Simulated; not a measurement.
## Molecular dynamics, with input and output: GaNH₆SO (part 1 of 5)

- system: GaNH₆SO
- method: RKS PBE-D4/def2-SVP

It belongs to a series of runs on one base structure; here: dynamics from the highest image of the converged band.

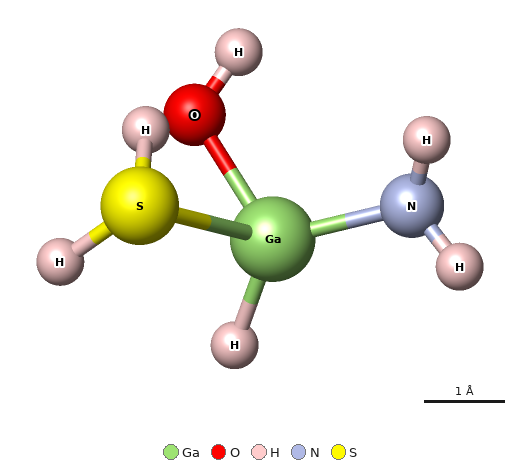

Fig. 1: The input geometry (ball-and-stick view, seen at a tilt). Sticks mark near contacts. Bond lengths as drawn: Ga–H 1.56 Å, Ga–N 1.85 Å, Ga–O 1.91 Å, Ga–S 2.66 Å, H–N 1.02 Å, H–O 0.98 Å and H–S 1.36 to 1.48 Å.

## Results in brief

| quantity | value |
| --- | --- |
| outcome | finished |
| mean temperature over the second half | 124 K |
| trajectory | 200 steps, 100 fs |
| ensemble | nve |
| temperature in the input | 300.0 K |
| time step | 0.5 fs |
| potential energy (last step) | −66819.8273 eV |
| mean-field energy (last step) | −66819.6141 eV |
| largest force (length of the vector) (last step) | 1.724 eV/Å |
| hardware | 4 threads of Arm Neoverse V1, 24 GiB of memory available, shared host |
| wall time | 3.8 min (CPU time 14 min) |
| peak memory | 0.17 GiB |

## Notes

So short a trajectory is not equilibrated.

## Input file
```yaml
crystal:
  periodic: [false, false, false]
  atoms:
    - { symbol: Ga, position_ang: [-0.017212, 0.244118, 0.054734] }
    - { symbol: O, position_ang: [-0.169565, -0.206386, 1.901597] }
    - { symbol: H, position_ang: [-0.937184, -0.770167, 2.116168] }
    - { symbol: H, position_ang: [1.429891, 0.183946, -0.534496] }
    - { symbol: "N", position_ang: [-1.562493, -0.182242, -0.861475] }
    - { symbol: H, position_ang: [-2.466232, 0.045106, -0.435918] }
    - { symbol: H, position_ang: [-1.599081, 0.066752, -1.854655] }
    - { symbol: S, position_ang: [-0.176822, 2.582279, 1.309611] }
    - { symbol: H, position_ang: [1.167686, 2.619216, 1.525508] }
    - { symbol: H, position_ang: [-0.308288, 1.312278, 2.053329] }
basis:
  gaussian: { orbitals: def2-SVP }
hamiltonian:
  xc: pbe
  dispersion: d4
md:
  timestep: 0.5
  n_steps: 200
  ensemble: nve
  temperature: 300.0
  initial_velocities: maxwell_boltzmann
  seed: 3297
```

Launch command:
```bash
dft run input.yaml --threads 4 --pin off --max-ram 5120MiB --backend cpu --events-out ev --progress --plain --runs-dir out
```

## The program's output
```
Engine: dft, aarch64-unknown-linux-gnu
Functional definition: PBE
  parameter kappa = 0.804
  parameter beta = 0.06672455060314922
  exchange = pbe_x(kappa = kappa, mu = beta*pi^2/3)
  correlation = pbe_c(beta = beta)
1223 factors; their error is unknown
mean field evaluation 1: about -66805.5351 eV, gradient 8.8e1 eV
mean field evaluation 2: about -66698.2201 eV, gradient 2.1e2 eV
mean field evaluation 4: about -66818.4811 eV, gradient 2.5e1 eV
mean field evaluation 8: about -66819.8273 eV, gradient 2.1e-1 eV
mean field evaluation 16: about -66819.7693 eV, gradient 2.4e-4 eV
mean field -66819.76929580 eV, -2455.5812295543 hartree, gradient 5.0e-5 eV, S^2 0.000000; 0 other end points of the search recorded, 0 dependent functions left out
the calculation of the forces begins
reference -66819.76933567 eV, -2455.5812310195 hartree; 34, 34 occupied and 74, 74 virtual orbitals, 1223 factors
md step     0: t =     0.00 fs  T =   300.0 K  F+E_penalty+E_count = -66819.98396754 eV  E_kin = 0.310224 eV  conserved = -66819.67374354 eV  (28 SCF iters)
these checks for a lower state are left out or cut short: starts, cluster_reference, orbital_swaps, neighbouring_geometries, increment
1223 factors; their error is unknown
mean field -66819.76579024 eV, -2455.5811007273 hartree, gradient 1.7e-5 eV, S^2 0.000000; 0 other end points of the search recorded, 0 dependent functions left out
the calculation of the forces begins
reference -66819.76583008 eV, -2455.5811021914 hartree; 34, 34 occupied and 74, 74 virtual orbitals, 1223 factors
md step     1: t =     0.50 fs  T =   296.6 K  F+E_penalty+E_count = -66819.98034201 eV  E_kin = 0.306666 eV  conserved = -66819.67367576 eV  (30 SCF iters, 3 dispersion substeps)
[... from here on the SCF iterations and repeated set-up lines of each step are left out, up to the last step ...]
md step     2: t =     1.00 fs  T =   287.0 K  F+E_penalty+E_count = -66819.97034711 eV  E_kin = 0.296812 eV  conserved = -66819.67353513 eV  (30 SCF iters, 3 dispersion substeps)
md step     3: t =     1.50 fs  T =   273.4 K  F+E_penalty+E_count = -66819.95611651 eV  E_kin = 0.282741 eV  conserved = -66819.67337519 eV  (30 SCF iters, 3 dispersion substeps)
md step     4: t =     2.00 fs  T =   258.1 K  F+E_penalty+E_count = -66819.94011671 eV  E_kin = 0.266868 eV  conserved = -66819.67324846 eV  (30 SCF iters, 3 dispersion substeps)
md step     5: t =     2.50 fs  T =   242.9 K  F+E_penalty+E_count = -66819.92432123 eV  E_kin = 0.251133 eV  conserved = -66819.67318799 eV  (30 SCF iters, 3 dispersion substeps)
md step     6: t =     3.00 fs  T =   228.7 K  F+E_penalty+E_count = -66819.90969548 eV  E_kin = 0.236499 eV  conserved = -66819.67319623 eV  (30 SCF iters, 3 dispersion substeps)
md step     7: t =     3.50 fs  T =   215.6 K  F+E_penalty+E_count = -66819.89615082 eV  E_kin = 0.222902 eV  conserved = -66819.67324876 eV  (30 SCF iters, 3 dispersion substeps)
md step     8: t =     4.00 fs  T =   202.7 K  F+E_penalty+E_count = -66819.88291813 eV  E_kin = 0.209612 eV  conserved = -66819.67330599 eV  (30 SCF iters, 3 dispersion substeps)
md step     9: t =     4.50 fs  T =   189.4 K  F+E_penalty+E_count = -66819.86915900 eV  E_kin = 0.195830 eV  conserved = -66819.67332930 eV  (29 SCF iters, 3 dispersion substeps)
md step    10: t =     5.00 fs  T =   175.3 K  F+E_penalty+E_count = -66819.85457708 eV  E_kin = 0.181285 eV  conserved = -66819.67329237 eV  (29 SCF iters, 3 dispersion substeps)
md step    11: t =     5.50 fs  T =   161.1 K  F+E_penalty+E_count = -66819.83981765 eV  E_kin = 0.166624 eV  conserved = -66819.67319388 eV  (30 SCF iters, 3 dispersion substeps)
md step    12: t =     6.00 fs  T =   148.4 K  F+E_penalty+E_count = -66819.82647295 eV  E_kin = 0.153411 eV  conserved = -66819.67306236 eV  (29 SCF iters, 3 dispersion substeps)
md step    13: t =     6.50 fs  T =   138.9 K  F+E_penalty+E_count = -66819.81661915 eV  E_kin = 0.143669 eV  conserved = -66819.67295034 eV  (29 SCF iters, 3 dispersion substeps)
md step    14: t =     7.00 fs  T =   134.5 K  F+E_penalty+E_count = -66819.81199822 eV  E_kin = 0.139087 eV  conserved = -66819.67291088 eV  (29 SCF iters, 3 dispersion substeps)
md step    15: t =     7.50 fs  T =   135.6 K  F+E_penalty+E_count = -66819.81320275 eV  E_kin = 0.140234 eV  conserved = -66819.67296878 eV  (30 SCF iters, 3 dispersion substeps)
md step    16: t =     8.00 fs  T =   141.4 K  F+E_penalty+E_count = -66819.81931287 eV  E_kin = 0.146211 eV  conserved = -66819.67310153 eV  (30 SCF iters, 3 dispersion substeps)
md step    17: t =     8.50 fs  T =   149.9 K  F+E_penalty+E_count = -66819.82824439 eV  E_kin = 0.154993 eV  conserved = -66819.67325106 eV  (30 SCF iters, 3 dispersion substeps)
md step    18: t =     9.00 fs  T =   158.9 K  F+E_penalty+E_count = -66819.83763952 eV  E_kin = 0.164282 eV  conserved = -66819.67335719 eV  (29 SCF iters, 3 dispersion substeps)
md step    19: t =     9.50 fs  T =   166.7 K  F+E_penalty+E_count = -66819.84580201 eV  E_kin = 0.172414 eV  conserved = -66819.67338831 eV  (30 SCF iters, 3 dispersion substeps)
md step    20: t =    10.00 fs  T =   172.9 K  F+E_penalty+E_count = -66819.85219077 eV  E_kin = 0.178836 eV  conserved = -66819.67335497 eV  (30 SCF iters, 3 dispersion substeps)
md step    21: t =    10.50 fs  T =   177.9 K  F+E_penalty+E_count = -66819.85727760 eV  E_kin = 0.183980 eV  conserved = -66819.67329713 eV  (30 SCF iters, 3 dispersion substeps)
md step    22: t =    11.00 fs  T =   182.5 K  F+E_penalty+E_count = -66819.86194657 eV  E_kin = 0.188688 eV  conserved = -66819.67325865 eV  (30 SCF iters, 3 dispersion substeps)
md step    23: t =    11.50 fs  T =   187.2 K  F+E_penalty+E_count = -66819.86681412 eV  E_kin = 0.193549 eV  conserved = -66819.67326537 eV  (30 SCF iters, 3 dispersion substeps)
md step    24: t =    12.00 fs  T =   192.0 K  F+E_penalty+E_count = -66819.87181522 eV  E_kin = 0.198499 eV  conserved = -66819.67331603 eV  (30 SCF iters, 3 dispersion substeps)
md step    25: t =    12.50 fs  T =   196.1 K  F+E_penalty+E_count = -66819.87620319 eV  E_kin = 0.202815 eV  conserved = -66819.67338814 eV  (30 SCF iters, 3 dispersion substeps)
md step    26: t =    13.00 fs  T =   198.7 K  F+E_penalty+E_count = -66819.87888496 eV  E_kin = 0.205433 eV  conserved = -66819.67345149 eV  (30 SCF iters, 3 dispersion substeps)
md step    27: t =    13.50 fs  T =   198.6 K  F+E_penalty+E_count = -66819.87889019 eV  E_kin = 0.205410 eV  conserved = -66819.67348067 eV  (30 SCF iters, 3 dispersion substeps)
md step    28: t =    14.00 fs  T =   195.6 K  F+E_penalty+E_count = -66819.87577851 eV  E_kin = 0.202317 eV  conserved = -66819.67346186 eV  (30 SCF iters, 3 dispersion substeps)
md step    29: t =    14.50 fs  T =   190.0 K  F+E_penalty+E_count = -66819.86986488 eV  E_kin = 0.196469 eV  conserved = -66819.67339581 eV  (30 SCF iters, 3 dispersion substeps)
md step    30: t =    15.00 fs  T =   182.7 K  F+E_penalty+E_count = -66819.86220653 eV  E_kin = 0.188907 eV  conserved = -66819.67329983 eV  (30 SCF iters, 3 dispersion substeps)
md step    31: t =    15.50 fs  T =   175.1 K  F+E_penalty+E_count = -66819.85432497 eV  E_kin = 0.181119 eV  conserved = -66819.67320604 eV  (30 SCF iters, 3 dispersion substeps)
md step    32: t =    16.00 fs  T =   168.8 K  F+E_penalty+E_count = -66819.84769199 eV  E_kin = 0.174539 eV  conserved = -66819.67315344 eV  (30 SCF iters, 3 dispersion substeps)
md step    33: t =    16.50 fs  T =   164.4 K  F+E_penalty+E_count = -66819.84312261 eV  E_kin = 0.169953 eV  conserved = -66819.67316961 eV  (30 SCF iters, 3 dispersion substeps)
md step    34: t =    17.00 fs  T =   161.6 K  F+E_penalty+E_count = -66819.84035837 eV  E_kin = 0.167107 eV  conserved = -66819.67325139 eV  (30 SCF iters, 3 dispersion substeps)
md step    35: t =    17.50 fs  T =   159.3 K  F+E_penalty+E_count = -66819.83812712 eV  E_kin = 0.164767 eV  conserved = -66819.67335971 eV  (30 SCF iters, 3 dispersion substeps)
md step    36: t =    18.00 fs  T =   156.0 K  F+E_penalty+E_count = -66819.83474271 eV  E_kin = 0.161304 eV  conserved = -66819.67343836 eV  (30 SCF iters, 3 dispersion substeps)
md step    37: t =    18.50 fs  T =   150.4 K  F+E_penalty+E_count = -66819.82896623 eV  E_kin = 0.155521 eV  conserved = -66819.67344474 eV  (30 SCF iters, 3 dispersion substeps)
md step    38: t =    19.00 fs  T =   142.4 K  F+E_penalty+E_count = -66819.82066668 eV  E_kin = 0.147295 eV  conserved = -66819.67337133 eV  (30 SCF iters, 3 dispersion substeps)
md step    39: t =    19.50 fs  T =   133.2 K  F+E_penalty+E_count = -66819.81094572 eV  E_kin = 0.137699 eV  conserved = -66819.67324709 eV  (30 SCF iters, 3 dispersion substeps)
md step    40: t =    20.00 fs  T =   124.4 K  F+E_penalty+E_count = -66819.80171072 eV  E_kin = 0.128593 eV  conserved = -66819.67311780 eV  (30 SCF iters, 3 dispersion substeps)
md step    41: t =    20.50 fs  T =   117.9 K  F+E_penalty+E_count = -66819.79497336 eV  E_kin = 0.121950 eV  conserved = -66819.67302368 eV  (30 SCF iters, 3 dispersion substeps)
md step    42: t =    21.00 fs  T =   115.3 K  F+E_penalty+E_count = -66819.79221945 eV  E_kin = 0.119234 eV  conserved = -66819.67298524 eV  (30 SCF iters, 3 dispersion substeps)
md step    43: t =    21.50 fs  T =   117.1 K  F+E_penalty+E_count = -66819.79407425 eV  E_kin = 0.121072 eV  conserved = -66819.67300198 eV  (30 SCF iters, 3 dispersion substeps)
md step    44: t =    22.00 fs  T =   123.0 K  F+E_penalty+E_count = -66819.80029551 eV  E_kin = 0.127236 eV  conserved = -66819.67305940 eV  (30 SCF iters, 3 dispersion substeps)
md step    45: t =    22.50 fs  T =   132.3 K  F+E_penalty+E_count = -66819.80999540 eV  E_kin = 0.136858 eV  conserved = -66819.67313717 eV  (30 SCF iters, 3 dispersion substeps)
md step    46: t =    23.00 fs  T =   143.8 K  F+E_penalty+E_count = -66819.82196568 eV  E_kin = 0.148751 eV  conserved = -66819.67321448 eV  (30 SCF iters, 3 dispersion substeps)
md step    47: t =    23.50 fs  T =   156.4 K  F+E_penalty+E_count = -66819.83501319 eV  E_kin = 0.161739 eV  conserved = -66819.67327381 eV  (30 SCF iters, 3 dispersion substeps)
md step    48: t =    24.00 fs  T =   169.2 K  F+E_penalty+E_count = -66819.84823853 eV  E_kin = 0.174933 eV  conserved = -66819.67330564 eV  (30 SCF iters, 3 dispersion substeps)
md step    49: t =    24.50 fs  T =   181.7 K  F+E_penalty+E_count = -66819.86117943 eV  E_kin = 0.187866 eV  conserved = -66819.67331391 eV  (30 SCF iters, 3 dispersion substeps)
md step    50: t =    25.00 fs  T =   193.8 K  F+E_penalty+E_count = -66819.87373364 eV  E_kin = 0.200415 eV  conserved = -66819.67331899 eV  (30 SCF iters, 3 dispersion substeps)
md step    51: t =    25.50 fs  T =   205.5 K  F+E_penalty+E_count = -66819.88583829 eV  E_kin = 0.212490 eV  conserved = -66819.67334866 eV  (30 SCF iters, 3 dispersion substeps)
md step    52: t =    26.00 fs  T =   216.3 K  F+E_penalty+E_count = -66819.89704985 eV  E_kin = 0.223631 eV  conserved = -66819.67341851 eV  (30 SCF iters, 3 dispersion substeps)
md step    53: t =    26.50 fs  T =   225.1 K  F+E_penalty+E_count = -66819.90632095 eV  E_kin = 0.232807 eV  conserved = -66819.67351383 eV  (30 SCF iters, 3 dispersion substeps)
md step    54: t =    27.00 fs  T =   230.8 K  F+E_penalty+E_count = -66819.91223156 eV  E_kin = 0.238640 eV  conserved = -66819.67359155 eV  (30 SCF iters, 3 dispersion substeps)
md step    55: t =    27.50 fs  T =   232.1 K  F+E_penalty+E_count = -66819.91363930 eV  E_kin = 0.240034 eV  conserved = -66819.67360568 eV  (30 SCF iters, 3 dispersion substeps)
md step    56: t =    28.00 fs  T =   229.0 K  F+E_penalty+E_count = -66819.91037237 eV  E_kin = 0.236836 eV  conserved = -66819.67353661 eV  (30 SCF iters, 3 dispersion substeps)
md step    57: t =    28.50 fs  T =   222.5 K  F+E_penalty+E_count = -66819.90351246 eV  E_kin = 0.230105 eV  conserved = -66819.67340767 eV  (30 SCF iters, 3 dispersion substeps)
md step    58: t =    29.00 fs  T =   214.5 K  F+E_penalty+E_count = -66819.89505112 eV  E_kin = 0.221780 eV  conserved = -66819.67327093 eV  (29 SCF iters, 3 dispersion substeps)
md step    59: t =    29.50 fs  T =   206.9 K  F+E_penalty+E_count = -66819.88710454 eV  E_kin = 0.213925 eV  conserved = -66819.67317976 eV  (30 SCF iters, 3 dispersion substeps)
md step    60: t =    30.00 fs  T =   201.1 K  F+E_penalty+E_count = -66819.88109664 eV  E_kin = 0.207932 eV  conserved = -66819.67316434 eV  (29 SCF iters, 3 dispersion substeps)
md step    61: t =    30.50 fs  T =   197.3 K  F+E_penalty+E_count = -66819.87728650 eV  E_kin = 0.204064 eV  conserved = -66819.67322228 eV  (29 SCF iters, 3 dispersion substeps)
md step    62: t =    31.00 fs  T =   194.8 K  F+E_penalty+E_count = -66819.87479163 eV  E_kin = 0.201467 eV  conserved = -66819.67332479 eV  (29 SCF iters, 3 dispersion substeps)
md step    63: t =    31.50 fs  T =   192.0 K  F+E_penalty+E_count = -66819.87201821 eV  E_kin = 0.198586 eV  conserved = -66819.67343259 eV  (29 SCF iters, 3 dispersion substeps)
md step    64: t =    32.00 fs  T =   187.4 K  F+E_penalty+E_count = -66819.86727205 eV  E_kin = 0.193763 eV  conserved = -66819.67350937 eV  (29 SCF iters, 3 dispersion substeps)
md step    65: t =    32.50 fs  T =   179.7 K  F+E_penalty+E_count = -66819.85933294 eV  E_kin = 0.185802 eV  conserved = -66819.67353078 eV  (30 SCF iters, 3 dispersion substeps)
md step    66: t =    33.00 fs  T =   168.6 K  F+E_penalty+E_count = -66819.84784964 eV  E_kin = 0.174362 eV  conserved = -66819.67348747 eV  (30 SCF iters, 3 dispersion substeps)
md step    67: t =    33.50 fs  T =   154.8 K  F+E_penalty+E_count = -66819.83349064 eV  E_kin = 0.160103 eV  conserved = -66819.67338746 eV  (30 SCF iters, 3 dispersion substeps)
md step    68: t =    34.00 fs  T =   139.8 K  F+E_penalty+E_count = -66819.81781604 eV  E_kin = 0.144560 eV  conserved = -66819.67325630 eV  (31 SCF iters, 3 dispersion substeps)
md step    69: t =    34.50 fs  T =   125.5 K  F+E_penalty+E_count = -66819.80287124 eV  E_kin = 0.129739 eV  conserved = -66819.67313235 eV  (31 SCF iters, 3 dispersion substeps)
md step    70: t =    35.00 fs  T =   113.7 K  F+E_penalty+E_count = -66819.79058832 eV  E_kin = 0.117536 eV  conserved = -66819.67305282 eV  (31 SCF iters, 3 dispersion substeps)
md step    71: t =    35.50 fs  T =   105.6 K  F+E_penalty+E_count = -66819.78221143 eV  E_kin = 0.109175 eV  conserved = -66819.67303605 eV  (31 SCF iters, 3 dispersion substeps)
md step    72: t =    36.00 fs  T =   101.5 K  F+E_penalty+E_count = -66819.77801496 eV  E_kin = 0.104943 eV  conserved = -66819.67307206 eV  (31 SCF iters, 3 dispersion substeps)
md step    73: t =    36.50 fs  T =   100.9 K  F+E_penalty+E_count = -66819.77745312 eV  E_kin = 0.104323 eV  conserved = -66819.67313002 eV  (31 SCF iters, 3 dispersion substeps)
md step    74: t =    37.00 fs  T =   102.9 K  F+E_penalty+E_count = -66819.77962204 eV  E_kin = 0.106443 eV  conserved = -66819.67317913 eV  (31 SCF iters, 3 dispersion substeps)
md step    75: t =    37.50 fs  T =   106.9 K  F+E_penalty+E_count = -66819.78373029 eV  E_kin = 0.110524 eV  conserved = -66819.67320584 eV  (30 SCF iters, 3 dispersion substeps)
md step    76: t =    38.00 fs  T =   112.3 K  F+E_penalty+E_count = -66819.78931939 eV  E_kin = 0.116103 eV  conserved = -66819.67321646 eV  (30 SCF iters, 3 dispersion substeps)
md step    77: t =    38.50 fs  T =   118.9 K  F+E_penalty+E_count = -66819.79618333 eV  E_kin = 0.122956 eV  conserved = -66819.67322782 eV  (30 SCF iters, 3 dispersion substeps)
md step    78: t =    39.00 fs  T =   126.6 K  F+E_penalty+E_count = -66819.80412131 eV  E_kin = 0.130867 eV  conserved = -66819.67325467 eV  (29 SCF iters, 3 dispersion substeps)
md step    79: t =    39.50 fs  T =   134.8 K  F+E_penalty+E_count = -66819.81271269 eV  E_kin = 0.139411 eV  conserved = -66819.67330158 eV  (30 SCF iters, 3 dispersion substeps)
md step    80: t =    40.00 fs  T =   143.0 K  F+E_penalty+E_count = -66819.82124141 eV  E_kin = 0.147880 eV  conserved = -66819.67336151 eV  (30 SCF iters, 3 dispersion substeps)
md step    81: t =    40.50 fs  T =   150.3 K  F+E_penalty+E_count = -66819.82879630 eV  E_kin = 0.155376 eV  conserved = -66819.67341989 eV  (30 SCF iters, 3 dispersion substeps)
md step    82: t =    41.00 fs  T =   155.7 K  F+E_penalty+E_count = -66819.83449171 eV  E_kin = 0.161031 eV  conserved = -66819.67346036 eV  (30 SCF iters, 3 dispersion substeps)
md step    83: t =    41.50 fs  T =   158.8 K  F+E_penalty+E_count = -66819.83771775 eV  E_kin = 0.164247 eV  conserved = -66819.67347052 eV  (30 SCF iters, 3 dispersion substeps)
md step    84: t =    42.00 fs  T =   159.5 K  F+E_penalty+E_count = -66819.83833345 eV  E_kin = 0.164888 eV  conserved = -66819.67344570 eV  (30 SCF iters, 3 dispersion substeps)
md step    85: t =    42.50 fs  T =   158.0 K  F+E_penalty+E_count = -66819.83674116 eV  E_kin = 0.163350 eV  conserved = -66819.67339070 eV  (30 SCF iters, 3 dispersion substeps)
md step    86: t =    43.00 fs  T =   155.2 K  F+E_penalty+E_count = -66819.83380726 eV  E_kin = 0.160486 eV  conserved = -66819.67332152 eV  (30 SCF iters, 3 dispersion substeps)
md step    87: t =    43.50 fs  T =   152.2 K  F+E_penalty+E_count = -66819.83061378 eV  E_kin = 0.157352 eV  conserved = -66819.67326212 eV  (30 SCF iters, 3 dispersion substeps)
md step    88: t =    44.00 fs  T =   149.7 K  F+E_penalty+E_count = -66819.82808140 eV  E_kin = 0.154843 eV  conserved = -66819.67323839 eV  (30 SCF iters, 3 dispersion substeps)
md step    89: t =    44.50 fs  T =   148.3 K  F+E_penalty+E_count = -66819.82657362 eV  E_kin = 0.153308 eV  conserved = -66819.67326528 eV  (30 SCF iters, 3 dispersion substeps)
md step    90: t =    45.00 fs  T =   147.3 K  F+E_penalty+E_count = -66819.82566895 eV  E_kin = 0.152332 eV  conserved = -66819.67333709 eV  (30 SCF iters, 3 dispersion substeps)
md step    91: t =    45.50 fs  T =   145.9 K  F+E_penalty+E_count = -66819.82425759 eV  E_kin = 0.150833 eV  conserved = -66819.67342466 eV  (30 SCF iters, 3 dispersion substeps)
md step    92: t =    46.00 fs  T =   142.6 K  F+E_penalty+E_count = -66819.82098325 eV  E_kin = 0.147495 eV  conserved = -66819.67348859 eV  (30 SCF iters, 3 dispersion substeps)
md step    93: t =    46.50 fs  T =   136.7 K  F+E_penalty+E_count = -66819.81484744 eV  E_kin = 0.141351 eV  conserved = -66819.67349691 eV  (30 SCF iters, 3 dispersion substeps)
md step    94: t =    47.00 fs  T =   127.9 K  F+E_penalty+E_count = -66819.80570274 eV  E_kin = 0.132263 eV  conserved = -66819.67343977 eV  (30 SCF iters, 3 dispersion substeps)
md step    95: t =    47.50 fs  T =   117.1 K  F+E_penalty+E_count = -66819.79441511 eV  E_kin = 0.121083 eV  conserved = -66819.67333195 eV  (30 SCF iters, 3 dispersion substeps)
md step    96: t =    48.00 fs  T =   105.8 K  F+E_penalty+E_count = -66819.78264307 eV  E_kin = 0.109437 eV  conserved = -66819.67320558 eV  (30 SCF iters, 3 dispersion substeps)
md step    97: t =    48.50 fs  T =    96.0 K  F+E_penalty+E_count = -66819.77234582 eV  E_kin = 0.099250 eV  conserved = -66819.67309608 eV  (30 SCF iters, 3 dispersion substeps)
md step    98: t =    49.00 fs  T =    89.2 K  F+E_penalty+E_count = -66819.76523385 eV  E_kin = 0.092205 eV  conserved = -66819.67302879 eV  (29 SCF iters, 3 dispersion substeps)
md step    99: t =    49.50 fs  T =    86.4 K  F+E_penalty+E_count = -66819.76236704 eV  E_kin = 0.089355 eV  conserved = -66819.67301241 eV  (30 SCF iters, 3 dispersion substeps)
md step   100: t =    50.00 fs  T =    88.0 K  F+E_penalty+E_count = -66819.76400743 eV  E_kin = 0.090966 eV  conserved = -66819.67304098 eV  (30 SCF iters, 3 dispersion substeps)
```
